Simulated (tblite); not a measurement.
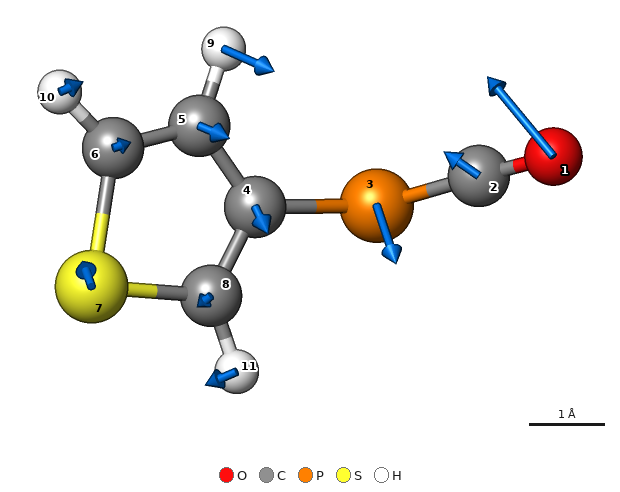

A relaxation of C5H3OPS. The starting structure is drawn; blue arrows show the displacements, at their true length. The two geometries are superimposed by the best rigid fit.

A ball-and-stick model, seen at a tilt.

These are results of tblite 0.8.0, GFN2-xTB geometry optimisation, gas phase, not measurements. 

Q: What happened in the run?

A: The largest move after the best rigid fit is that of O1, 1.52 Å. Largest moves by element: O 1.52 Å, P 1.06 Å, H 0.92 Å, S 0.62 Å, C 0.58 Å. Some distances before and after: C6–S7 1.892 → 1.720 Å, S7–C8 1.820 → 1.715 Å, C4–C5 1.361 → 1.423 Å, O1–C2 1.204 → 1.162 Å. Bond angles that change, for instance: C2–P3–C4 118.4° → 97.6°, C6–S7–C8 82.1° → 91.1°, O1–C2–P3 178.5° → 172.0°. Groups turn about P3–C4 by about 75°. Over 115 geometry steps the energy falls by 116.1 kJ/mol.
